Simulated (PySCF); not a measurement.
Coordinates of C₄H₁₀GeSSi, SMILES CC(=S)/C=[CH]/[GeH2][SiH3], singlet (Å):

```xyz
17

C     -3.3225    -0.8176     0.5760
C     -2.2305    -0.3179    -0.3105
S     -2.4612    -0.2019    -1.9291
C     -0.9919     0.0563     0.3248
C      0.0678     0.5701    -0.3149
Ge     1.7610     1.0356     0.5212
Si     3.5900    -0.1956    -0.2903
H     -2.9638    -1.6435     1.1910
H     -4.1756    -1.1465    -0.0113
H     -3.6414    -0.0209     1.2498
H     -0.9472    -0.0929     1.3984
H     -0.0225     0.7014    -1.3881
H      1.8977     2.5245     0.3057
H      1.5013     0.9380     2.0073
H      3.1613    -1.0399    -1.4049
H      4.1300    -1.0462     0.7699
H      4.6405     0.7090    -0.7565
```

Vertical TDDFT excitations, CAM-B3LYP/def2-SVPD with PySCF, at a GFN2-xTB geometry (no frequency check), gas phase.

Predict the low-lying singlet excitations and the spectrum.

Answer. The lowest singlet lies at 2.11 eV (589 nm, f = 0.000); the brightest of the first 8 is S2 at 4.15 eV (299 nm), f = 0.346, mainly HOMO−1 → LUMO (97 %). 1 singlet level lies below 3.1 eV (beyond 400 nm), with f below 0.001, so absorption there is weak.


| state | E (eV) | λ (nm) | f | main character |
| --- | --- | --- | --- | --- |
| S1 | 2.11 | 589 | 0.000 | HOMO → LUMO (97 %) |
| S2 | 4.15 | 299 | 0.346 | HOMO−1 → LUMO (97 %) |
| S3 | 5.22 | 238 | 0.009 | HOMO−3 → LUMO (59 %) |
| S4 | 5.96 | 208 | 0.088 | HOMO−2 → LUMO (50 %) |
| S5 | 6.03 | 206 | 0.011 | HOMO−6 → LUMO (54 %) |
| S6 | 6.09 | 204 | 0.062 | HOMO → LUMO+6 (47 %) |
| S7 | 6.13 | 202 | 0.071 | HOMO → LUMO+5 (30 %) |
| S8 | 6.47 | 192 | 0.012 | HOMO−4 → LUMO (63 %) |

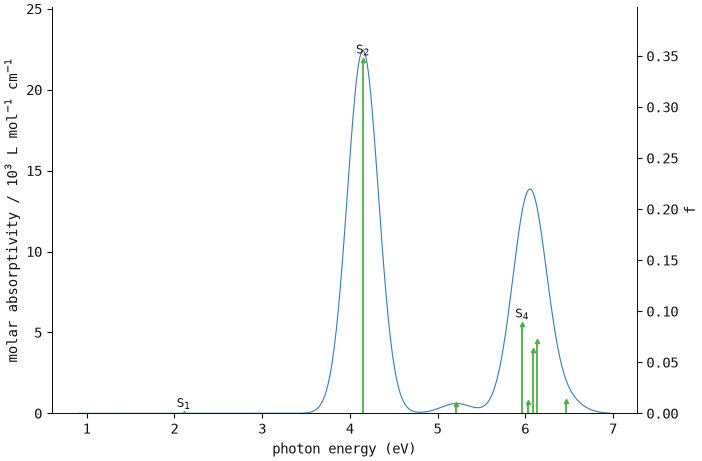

The lowest 8 singlet states are shown; each is broadened by a Gaussian of 1/e half-width 0.25 eV. Sticks give oscillator strengths (right axis).

Known limits of this run: the tight-binding geometry is rougher than a DFT one and adds to the error; one conformer of a flexible molecule; core orbitals are frozen in the response.

Cost: the TDDFT CAM-B3LYP/def2-SVPD run behind this (17 atoms in its input) needed 2.7 min of wall time on one thread of Arm Neoverse N1, with a peak memory of 1.1 GiB. The host was shared with other jobs, which can slow a run.
